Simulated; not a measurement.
# Single-point calculation of AlV3

The run: single-point calculation of AlV3 (P6/mmm, 4 atoms in the cell). Method and program: DFT PBE, scalar-relativistic, plane waves, PAW, spin-polarised.

The structure was made by swapping elements on the sites of another compound; it need not be a known phase. It belongs to a series of runs on one base structure; here: Li3N type (P6/mmm, No. 191). Figures and captions count atoms from 1; the log counts them from 0 in places.

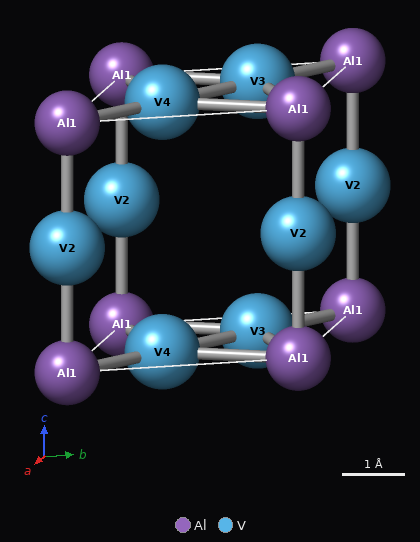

*The structure (ball-and-stick view of the cell of the calculation, seen slightly off an axis; atoms are numbered from 1 in the order of the input).*

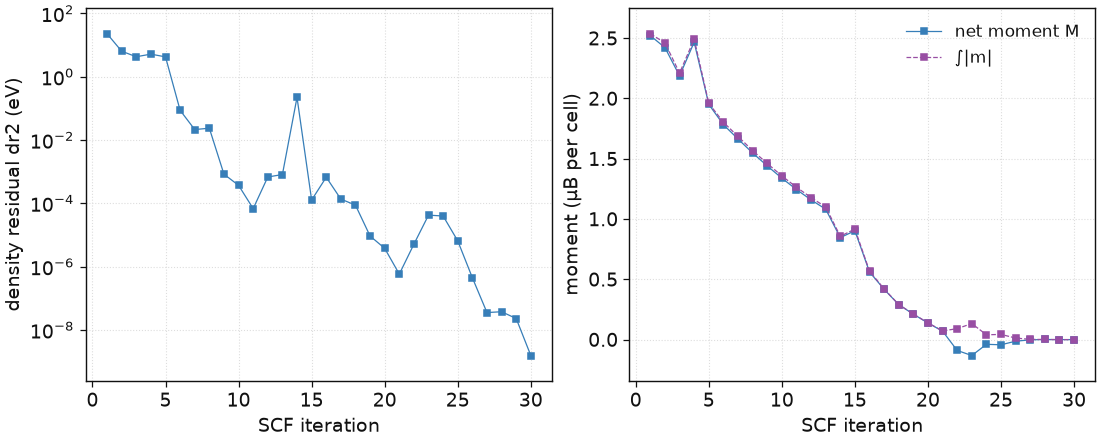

*Convergence of the self-consistent field: density residual dr2 and magnetic moment against the SCF iteration.*

The residual falls unevenly and jumps up by a factor of two or more 5 times on the way down. The net moment goes from 2.5 to 0.0 μB per cell, and ∫|m| falls to zero.

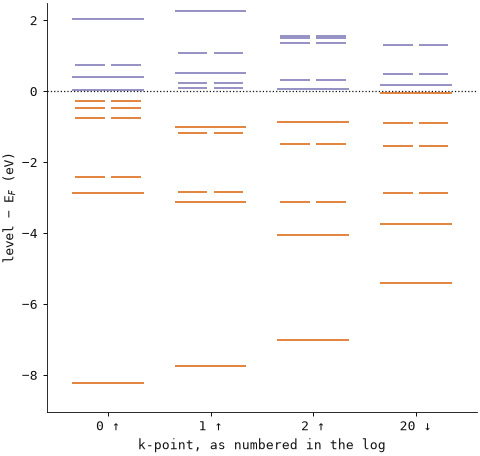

*Kohn–Sham levels near the Fermi level (dotted) at the few k-points that the log prints; levels within 0.02 eV of each other stand side by side.*

The system is metallic on the full mesh.

The input and output of the run follow.

## Input
```yaml
crystal:
  lattice:
    - [3.9483588864, 0.0, 0.0]
    - [-1.9741794432, 3.4193790989, 0.0]
    - [0.0, 0.0, 4.1670830791]
  atoms:
    - { symbol: Al, position: [0.0, 0.0, 0.0] }
    - { symbol: V, position: [0.0, 0.0, 0.5], spin: 2.0 }
    - { symbol: V, position: [0.3333333333, 0.6666666667, 0.0], spin: 2.0 }
    - { symbol: V, position: [0.6666666667, 0.3333333333, 0.0], spin: 2.0 }
basis:
  ecutwfc: 420
kpoints:
  mp_grid: { grid: [6, 6, 4] }
hamiltonian:
  xc: pbe
scf:
  occupations: { method: gaussian, width: 0.1 }
  lower_state_search: "off"
output:
  forces: true
  stress: true
  eigenvalues: true
  populations: true
magnetization:
  spin_polarized: true
```

Run as:
```bash
dft run input.yaml --threads 1 --pin off --max-ram 2560MiB --backend cpu --events-out ev --progress --plain --runs-dir out
```

## The program's output
```
Engine: dft, aarch64-unknown-linux-gnu
Pseudopotentials: kind: paw
Pseudopotential: Al, paw, valence charge 3, recommended cutoff 420 eV (normal), Al.paw
Pseudopotential: V, paw, valence charge 13, recommended cutoff 420 eV (normal), V.paw
Functional definition: PBE
  parameter kappa = 0.804
  parameter beta = 0.06672455060314922
  exchange = pbe_x(kappa = kappa, mu = beta*pi^2/3)
  correlation = pbe_c(beta = beta)
Crystal: 4 atoms, lattice volume = 56.260 Å³
Basis set: ecut = 420 eV, 1105 PW (Γ), exchange–correlation on 54×54×60 points (8 copies of the dense FFT grid, shifted against one another)
Bands: 29, of which v1, the nominal top of the filled ones, is band 21 counted from 1 (20 counted from 0)
Symmetry: 24 space group operations
Space group: P6/mmm (ITA 191), of the structure as read, at distance tolerance 3.8e-5 Å
Magnetic group: BNS 191.233 (UNI 1463), of the structure as read, at distance tolerance 3.8e-5 Å
k-points: 21 of 144
Non-local potential: Al, projectors of the file, l = 0: 2, l = 1: 2, l = 2: 1
Non-local potential: V, projectors of the file, l = 0: 3, l = 1: 2, l = 2: 3, l = 3: 1
PAW form: soft (Blöchl's): semilocal exchange-correlation on the pseudo side does not see the compensation charge
PAW one-centre angular grid: Al, 110 points (default); XC on 64 Gauss nodes
PAW one-centre angular grid: V, 590 points (default); XC on 64 Gauss nodes
Initial density: superposition of atomic densities (chi_scale 0.1, normalization cell)
Starting moments: Σ|m| = 6 μB on 3 of 4 sites
Initial wavefunctions: pseudopotential atomic-orbital guess
Functional: x = pbe(κ = 0.804, μ = 0.2195149727645171), c = pbe(β = 0.06672455060314922)
SCF iter   1: F=—  HF=-9269.887555 eV  |F-HF|=—  |Δ(HF+E_count)|=         —  Δρ=1.28e-1 (↑1.28e-1 ↓9.87e-2)  dr2=2.28e1  dr2_m=4.27e0  M=2.521 μB ∫|m|=2.537 μB  β_m=0.30  ethr=3.10e-3  ⟨swp⟩=5.6  Hψ=4683  notcnv=0
preconditioner: auto → Kerker (q_TF=auto, 2.599 Å⁻¹)  [metal: Δε(μ)=0.016 eV  Ē_g=4.779 eV  σ=0.100 eV  W_gap=0.09  n_scr=20 (ndim 8)  ℏωp=21.0 eV  f_vac=0.000  D(μ)=4.40/eV (n_scr^D=58)]
spin=Collinear: Kerker preconditioning applied to the charge; magnetization (m = ρ↑ − ρ↓) channel mixes plain (no charge-response kernel on spin).
SCF iter   2: F=—  HF=-9268.531510 eV  |F-HF|=—  |Δ(HF+E_count)|=    1.36e0  Δρ=8.89e-2 (↑8.89e-2 ↓7.28e-2)  dr2=6.39e0  dr2_m=2.15e0  M=2.422 μB ∫|m|=2.461 μB  β_m=0.30  ethr=3.10e-3  ⟨swp⟩=3.0  Hψ=2744  notcnv=0  defer=84
SCF iter   3: F=—  HF=-9268.201570 eV  |F-HF|=—  |Δ(HF+E_count)|=   3.30e-1  Δρ=6.22e-2 (↑6.22e-2 ↓5.38e-2)  dr2=4.28e0  dr2_m=1.33e0  M=2.188 μB ∫|m|=2.211 μB  β_m=0.30  ethr=3.10e-3  ⟨swp⟩=2.8  Hψ=2119  notcnv=0  defer=78
SCF iter   4: F=—  HF=-9267.885620 eV  |F-HF|=—  |Δ(HF+E_count)|=   3.16e-1  Δρ=6.00e-2 (↑6.00e-2 ↓4.59e-2)  dr2=5.17e0  dr2_m=6.06e-1  M=2.467 μB ∫|m|=2.492 μB  β_m=0.30  ethr=3.10e-3  ⟨swp⟩=2.7  Hψ=2321  notcnv=0  defer=68
SCF iter   5: F=—  HF=-9267.935292 eV  |F-HF|=—  |Δ(HF+E_count)|=   4.97e-2  Δρ=5.07e-2 (↑5.07e-2 ↓3.98e-2)  dr2=4.24e0  dr2_m=5.72e-1  M=1.951 μB ∫|m|=1.960 μB  β_m=0.30  ethr=3.10e-3  ⟨swp⟩=2.7  Hψ=2165  notcnv=0  defer=76
SCF iter   6: F=—  HF=-9267.717775 eV  |F-HF|=—  |Δ(HF+E_count)|=   2.18e-1  Δρ=3.01e-2 (↑3.01e-2 ↓2.26e-2)  dr2=8.67e-2  dr2_m=3.43e-1  M=1.783 μB ∫|m|=1.803 μB  β_m=0.30  ethr=3.10e-3  ⟨swp⟩=2.1  Hψ=1694  notcnv=0  defer=81
SCF iter   7: F=—  HF=-9267.750144 eV  |F-HF|=—  |Δ(HF+E_count)|=   3.24e-2  Δρ=2.17e-2 (↑2.17e-2 ↓2.00e-2)  dr2=2.14e-2  dr2_m=2.20e-1  M=1.664 μB ∫|m|=1.685 μB  β_m=0.30  ethr=2.06e-4  ⟨swp⟩=2.1  Hψ=1733  notcnv=0  defer=76
SCF iter   8: F=—  HF=-9267.777392 eV  |F-HF|=—  |Δ(HF+E_count)|=   2.72e-2  Δρ=1.79e-2 (↑1.79e-2 ↓1.67e-2)  dr2=2.36e-2  dr2_m=1.50e-1  M=1.548 μB ∫|m|=1.568 μB  β_m=0.30  ethr=5.11e-5  ⟨swp⟩=2.0  Hψ=1870  notcnv=0  defer=76
SCF iter   9: F=—  HF=-9267.796404 eV  |F-HF|=—  |Δ(HF+E_count)|=   1.90e-2  Δρ=1.44e-2 (↑1.44e-2 ↓1.41e-2)  dr2=8.32e-4  dr2_m=1.05e-1  M=1.441 μB ∫|m|=1.461 μB  β_m=0.30  ethr=5.11e-5  ⟨swp⟩=1.5  Hψ=1210  notcnv=0  defer=76
SCF iter  10: F=—  HF=-9267.810696 eV  |F-HF|=—  |Δ(HF+E_count)|=   1.43e-2  Δρ=1.23e-2 (↑1.21e-2 ↓1.23e-2)  dr2=3.70e-4  dr2_m=7.70e-2  M=1.339 μB ∫|m|=1.358 μB  β_m=0.30  ethr=1.98e-6  ⟨swp⟩=2.1  Hψ=1750  notcnv=0  defer=76
SCF iter  11: F=—  HF=-9267.821730 eV  |F-HF|=—  |Δ(HF+E_count)|=   1.10e-2  Δρ=1.07e-2 (↑1.06e-2 ↓1.07e-2)  dr2=6.80e-5  dr2_m=5.82e-2  M=1.245 μB ∫|m|=1.264 μB  β_m=0.30  ethr=8.80e-7  ⟨swp⟩=2.0  Hψ=1698  notcnv=0  defer=76
SCF iter  12: F=—  HF=-9267.830476 eV  |F-HF|=—  |Δ(HF+E_count)|=   8.75e-3  Δρ=9.46e-3 (↑9.46e-3 ↓9.21e-3)  dr2=6.78e-4  dr2_m=4.48e-2  M=1.159 μB ∫|m|=1.178 μB  β_m=0.30  ethr=1.62e-7  ⟨swp⟩=2.4  Hψ=2168  notcnv=0  defer=76
Mixer restart at iter 12: flushing history
spin-set hold released at iteration 12 (site moments contracting): the magnetisation degrees of freedom join the quasi-Newton model from the next iteration; the mixer history was flushed
SCF iter  13: F=—  HF=-9267.837319 eV  |F-HF|=—  |Δ(HF+E_count)|=   6.84e-3  Δρ=8.25e-3 (↑8.19e-3 ↓8.25e-3)  dr2=8.12e-4  dr2_m=3.47e-2  M=1.082 μB ∫|m|=1.100 μB  β_m=0.57  ethr=1.62e-7  ⟨swp⟩=2.3  Hψ=2013  notcnv=0  defer=76
SCF iter  14: F=—  HF=-9267.866289 eV  |F-HF|=—  |Δ(HF+E_count)|=   2.90e-2  Δρ=1.03e-2 (↑1.03e-2 ↓7.35e-3)  dr2=2.22e-1  dr2_m=1.06e-2  M=0.846 μB ∫|m|=0.857 μB  β_m=0.17  ethr=1.62e-7  ⟨swp⟩=3.6  Hψ=2930  notcnv=0  defer=76  recentre
SCF iter  15: F=—  HF=-9267.850727 eV  |F-HF|=—  |Δ(HF+E_count)|=   1.56e-2  Δρ=5.81e-3 (↑5.81e-3 ↓5.76e-3)  dr2=1.27e-4  dr2_m=1.72e-2  M=0.903 μB ∫|m|=0.917 μB  β_m=0.38  ethr=1.62e-7  ⟨swp⟩=3.1  Hψ=2835  notcnv=0  defer=80
SCF iter  16: F=—  HF=-9267.865029 eV  |F-HF|=—  |Δ(HF+E_count)|=   1.43e-2  Δρ=1.75e-3 (↑1.52e-3 ↓1.75e-3)  dr2=6.66e-4  dr2_m=1.28e-3  M=0.561 μB ∫|m|=0.568 μB  β_m=0.70  ethr=1.62e-7  ⟨swp⟩=3.0  Hψ=2649  notcnv=0  defer=68
SCF iter  17: F=—  HF=-9267.867576 eV  |F-HF|=—  |Δ(HF+E_count)|=   2.55e-3  Δρ=9.09e-4 (↑9.09e-4 ↓7.52e-4)  dr2=1.36e-4  dr2_m=3.36e-4  M=0.417 μB ∫|m|=0.420 μB  β_m=0.85  ethr=1.62e-7  ⟨swp⟩=3.0  Hψ=2511  notcnv=0  defer=68
SCF iter  18: F=—  HF=-9267.868732 eV  |F-HF|=—  |Δ(HF+E_count)|=   1.16e-3  Δρ=5.88e-4 (↑3.86e-4 ↓5.88e-4)  dr2=8.76e-5  dr2_m=1.11e-4  M=0.290 μB ∫|m|=0.291 μB  β_m=0.83  ethr=1.62e-7  ⟨swp⟩=2.9  Hψ=2290  notcnv=0  defer=68
SCF iter  19: F=—  HF=-9267.869073 eV  |F-HF|=—  |Δ(HF+E_count)|=   3.41e-4  Δρ=3.53e-4 (↑3.53e-4 ↓3.08e-4)  dr2=9.25e-6  dr2_m=5.44e-5  M=0.211 μB ∫|m|=0.212 μB  β_m=0.92  ethr=1.62e-7  ⟨swp⟩=2.1  Hψ=2020  notcnv=0  defer=68
SCF iter  20: F=—  HF=-9267.869262 eV  |F-HF|=—  |Δ(HF+E_count)|=   1.89e-4  Δρ=2.28e-4 (↑2.14e-4 ↓2.28e-4)  dr2=3.78e-6  dr2_m=2.39e-5  M=0.138 μB ∫|m|=0.139 μB  β_m=0.36  ethr=2.20e-8  ⟨swp⟩=3.0  Hψ=2395  notcnv=0  defer=68
SCF iter  21: F=—  HF=-9267.869356 eV  |F-HF|=—  |Δ(HF+E_count)|=   9.42e-5  Δρ=1.22e-4 (↑1.22e-4 ↓1.08e-4)  dr2=5.79e-7  dr2_m=6.71e-6  M=0.070 μB ∫|m|=0.072 μB  β_m=0.94  ethr=9.00e-9  ⟨swp⟩=3.0  Hψ=2420  notcnv=0  defer=68
SCF iter  22: F=—  HF=-9267.869345 eV  |F-HF|=—  |Δ(HF+E_count)|=   1.08e-5  Δρ=1.87e-4 (↑1.87e-4 ↓1.86e-4)  dr2=5.12e-6  dr2_m=1.58e-5  M=-0.090 μB ∫|m|=0.091 μB  β_m=0.94  ethr=1.38e-9  ⟨swp⟩=4.0  Hψ=3297  notcnv=0  defer=68
SCF iter  23: F=—  HF=-9267.869292 eV  |F-HF|=—  |Δ(HF+E_count)|=   5.37e-5  Δρ=2.56e-4 (↑2.56e-4 ↓2.18e-4)  dr2=4.23e-5  dr2_m=2.33e-5  M=-0.132 μB ∫|m|=0.133 μB  β_m=0.97  ethr=1.38e-9  ⟨swp⟩=3.0  Hψ=2487  notcnv=0  defer=69  recentre
SCF iter  24: F=—  HF=-9267.869401 eV  |F-HF|=—  |Δ(HF+E_count)|=   1.09e-4  Δρ=1.25e-4 (↑1.25e-4 ↓1.22e-4)  dr2=3.97e-5  dr2_m=2.12e-6  M=-0.039 μB ∫|m|=0.040 μB  β_m=0.99  ethr=1.38e-9  ⟨swp⟩=4.1  Hψ=3188  notcnv=0  defer=69
SCF iter  25: F=—  HF=-9267.869397 eV  |F-HF|=—  |Δ(HF+E_count)|=   3.63e-6  Δρ=8.26e-5 (↑7.21e-5 ↓8.26e-5)  dr2=6.50e-6  dr2_m=2.00e-6  M=-0.043 μB ∫|m|=0.043 μB  β_m=0.88  ethr=1.38e-9  ⟨swp⟩=2.3  Hψ=2084  notcnv=0  defer=69
SCF iter  26: F=—  HF=-9267.869408 eV  |F-HF|=—  |Δ(HF+E_count)|=   1.05e-5  Δρ=2.55e-5 (↑2.55e-5 ↓2.06e-5)  dr2=4.45e-7  dr2_m=1.73e-7  M=-0.013 μB ∫|m|=0.013 μB  β_m=0.93  ethr=1.38e-9  ⟨swp⟩=3.0  Hψ=2432  notcnv=0  defer=69
iter 27 did not close the SCF: its close was put off for a magnetic moment that had not settled (scf_convergence_deferred on its scf_iter line)
SCF iter  27: F=-9267.869409 eV  HF=-9267.869409 eV  |F-HF|=2.12e-8  |Δ(HF+E_count)|=   9.55e-7  Δρ=6.08e-6 (↑5.69e-6 ↓6.08e-6)  dr2=3.53e-8  dr2_m=1.06e-8  M=-0.002 μB ∫|m|=0.002 μB  β_m=0.96  ethr=2.38e-10  ⟨swp⟩=8.0  Hψ=5646  notcnv=0
iter 28 did not close the SCF: its close was put off for a magnetic moment that had not settled (scf_convergence_deferred on its scf_iter line)
SCF iter  28: F=-9267.869409 eV  HF=-9267.869409 eV  |F-HF|=3.39e-8  |Δ(HF+E_count)|=   2.36e-8  Δρ=4.17e-6 (↑4.17e-6 ↓3.45e-6)  dr2=3.75e-8  dr2_m=1.39e-9  M=0.001 μB ∫|m|=0.001 μB  β_m=0.85  ethr=8.40e-11  ⟨swp⟩=2.0  Hψ=4040  notcnv=0
iter 29 did not close the SCF: its close was put off for a magnetic moment that had not settled (scf_convergence_deferred on its scf_iter line)
SCF iter  29: F=-9267.869409 eV  HF=-9267.869409 eV  |F-HF|=2.16e-8  |Δ(HF+E_count)|=   3.68e-9  Δρ=2.57e-6 (↑2.57e-6 ↓2.48e-6)  dr2=2.29e-8  dr2_m=2.51e-10  M=0.000 μB ∫|m|=0.000 μB  β_m=0.93  ethr=8.40e-11  ⟨swp⟩=1.8  Hψ=3256  notcnv=0
SCF iter  30: F=-9267.869409 eV  HF=-9267.869409 eV  |F-HF|=1.49e-9  |Δ(HF+E_count)|=  6.55e-11  Δρ=8.07e-7 (↑7.27e-7 ↓8.07e-7)  dr2=1.55e-9  dr2_m=1.94e-11  M=-0.000 μB ∫|m|=0.000 μB  ethr=5.46e-11  ⟨swp⟩=1.6  Hψ=2928  notcnv=0
WARN: the starting moments were not kept: the SCF closed with an absolute magnetisation of 2.6e-5 μB, where they sum to 6 μB in size (3 sites). That is at most 0.1 of that sum. Measured as dr2_m measures the in/out step, that magnetisation stands 2.2e-10 eV from none, at or under the dr2_threshold of 1.0e-7 eV: it is no larger than a step whose dr2_m would equal this threshold. The system may hold no moment; this SCF shows only that its start led to no more than that. To try another start: raise the starting moments (crystal.atoms[].spin, magnetization.per_species, magnetization.initial_magnetization, or on a non-collinear deck that types none of these the spinor_matrix: blocks that start its atoms; where the total moment is fixed, keep their sum and leave initial_magnetization as it is; typed ones take the place of any that the run laid by itself, positive ones on a crystal's lanthanoids without a Hubbard term where scf.initial_density.shell_occupations: [] is typed) or, if the notice of its spin-set hold's release reads "site moments contracting" or "site moments show no strong build", lengthen the hold (scf.mixing.spin_hold: { on: { confirm: 4 } }). Each may lead to a state that holds a moment. A second SCF, from the converged charge density, with the starting moments and any scf.initial_density.shell_occupations laid on it anew, would have followed, and was not run: the deck does not ask for one (magnetization.retry_lost_moments is false, the default). To let it run, set magnetization.retry_lost_moments: true and run the deck again, where that key's refused combinations let it; where memory then withholds it, that run's warning says so.
SCF 1 converged in 30 iterations: F = -9267.869409 eV  dr2 = 1.55e-9
  greatest PAW one-centre occupation: 1.000 electrons in one spin orbital (limit 2), on the V atom at site 3 (counted from 0), in its partial waves of l = 0
SCF converged after 30 iterations
Magnetization: -0.0000 μB (21.0000 up, 21.0000 down)
Absolute magnetization: 0.0000 μB (∫|ρ↑−ρ↓|, with the PAW one-centre terms)
Spin contamination: 0.0000 ħ² per cell (⟨S²⟩ above its minimum at these occupations)
Per-site moments (μB) at R_I (Å): [(-2.9321240915086437e-7, 0.859460885064375), (-1.1585976412369898e-5, 0.859460885064375), (-4.302802736898502e-6, 0.9403292521948098), (-4.302802736811152e-6, 0.9403292521948098)]
Free energy (F): -9267.869409 eV
Harris-Foulkes:  -9267.869409 eV  (|F-HF|=1.49e-9)
Internal energy: -9267.837919 eV  (E = F + TS)
E sigma→0 (E₀):  -9267.853664 eV
Entropy (-TS):   -0.031490 eV (-7.872 meV/atom)
Fermi energy:    13.760206 eV
--- Per-component energies (eV) ---
  E_band       = -523.277800
  E_kinetic    = 1050.619589
  E_local      = -3610.350297  (includes V_loc(G=0)·N_el)
  E_nonlocal   = -112.511949
  E_hartree    = 1644.531816
  E_xc         = -434.695410
  E_vxc        = -529.637722  (∫ρ·V_xc dr)
  E_paw        = -3814.903471  (= ΣΔE_a)
  E_vpaw       = -610.463018  (= ΣTr[D̂ρ^β])
  E_aug_tail   = 0.000800  (compensation charges beyond the density's cutoff)
  E_ewald      = -3990.528998
  E_smearing   = -0.031490  (= −TS)
  E_closure    = -0.000000  (closes the sum)
  Σ components = -9267.869409   (vs F -9267.869409, Δ=0.00e0)
--- Forces (eV/Å), atoms counted from 1 ---
  atom   1  Al     0.00000000     0.00000000     0.00000000
  atom   2  V      0.00000000     0.00000000     0.00000000
  atom   3  V      0.00000000     0.00000000     0.00000000
  atom   4  V     -0.00000000    -0.00000000    -0.00000000
  max |Σ_I F_I| component: 1.12e-30 eV/Å
--- Stress (GPa, compression-positive) ---
       42.274666      -0.000000      -0.000000
        0.000000      42.274666      -0.000000
       -0.000000      -0.000000      47.403157
  P = ⅓ Tr σ = 43.9842 GPa (439.842 kbar)
--- Band table (eV; the first three rows and the last of 42) ---
  k-point 0 ↑: bands = ["-50.2899", "-50.0182", "-49.5150", "-24.3719", "-24.3719", "-24.2347", "-24.2347", "-24.1036", "-23.7493", "-23.4355", "-23.1987", "-23.1987", "5.5277", "10.9027", "11.3322", "11.3322", "13.0092", "13.0092", "13.3019", "13.3019", "13.4860", "13.4860", "13.8056", "14.1608", "14.4876", "14.4876", "15.7860", "16.6776", "16.6776"]
  k-point 1 ↑: bands = ["-50.2875", "-50.0191", "-49.5150", "-24.3717", "-24.3717", "-24.2334", "-24.2334", "-24.0976", "-23.7708", "-23.4366", "-23.2003", "-23.2003", "6.0181", "10.6450", "10.9192", "10.9192", "12.5969", "12.5969", "12.7665", "13.8490", "13.8490", "13.9890", "13.9890", "14.2740", "14.8536", "14.8536", "16.0374", "16.2859", "16.2859"]
  k-point 2 ↑: bands = ["-50.2851", "-50.0200", "-49.5149", "-24.3715", "-24.3715", "-24.2321", "-24.2321", "-24.0907", "-23.7933", "-23.4377", "-23.2020", "-23.2020", "6.7422", "9.7169", "10.6487", "10.6487", "12.2826", "12.2826", "12.8918", "13.8244", "14.0737", "14.0737", "15.1307", "15.1307", "15.2600", "15.2600", "15.3141", "15.3141", "16.3212"]
  k-point 20 ↓: bands = ["-50.2845", "-49.7712", "-49.7712", "-24.5903", "-24.2460", "-24.2460", "-24.0635", "-23.7868", "-23.7868", "-23.6083", "-23.6083", "-22.9959", "8.3534", "10.0166", "10.8862", "10.8862", "12.2204", "12.2204", "12.8719", "12.8719", "13.7200", "13.9446", "14.2599", "14.2599", "15.0570", "15.0570", "16.7714", "17.4540", "17.4540"]
--- Löwdin populations: 4 sites ---
  site symbol       q [e]    m [muB]
     0     Al      3.4168     0.0000
     1      V     12.6065    -0.0000
     2      V     12.7403    -0.0000
     3      V     12.7403    -0.0000
  spilling = 0.011812 (of n_electrons = 42.000000)
```

## Summary

```json
{"quantity": "outcome", "value": "converged"}
{"quantity": "space group (tolerance 0.01 Å)", "value": "P6/mmm (191)"}
{"quantity": "electrons treated", "value": "42"}
{"quantity": "free energy", "value": "−9267.8694 eV"}
{"quantity": "Fermi energy", "value": "13.760 eV"}
{"quantity": "gap on the k-point mesh", "value": "none (metallic)"}
{"quantity": "net moment of the cell", "value": "0.00 μB"}
{"quantity": "integrated absolute moment", "value": "0.00 μB"}
{"quantity": "pressure", "value": "43.98 GPa"}
{"quantity": "largest force (length of the vector)", "value": "under 0.001 eV/Å"}
{"quantity": "hardware", "value": "1 thread of Arm Neoverse V1, 24 GiB of memory available, shared host"}
{"quantity": "wall time", "value": "13 s"}
{"quantity": "peak memory", "value": "0.34 GiB"}
```

## Remarks

The program warns: some starting moments were not kept. The cell is under a pressure of 44 GPa at this level, so it is not at its equilibrium volume.
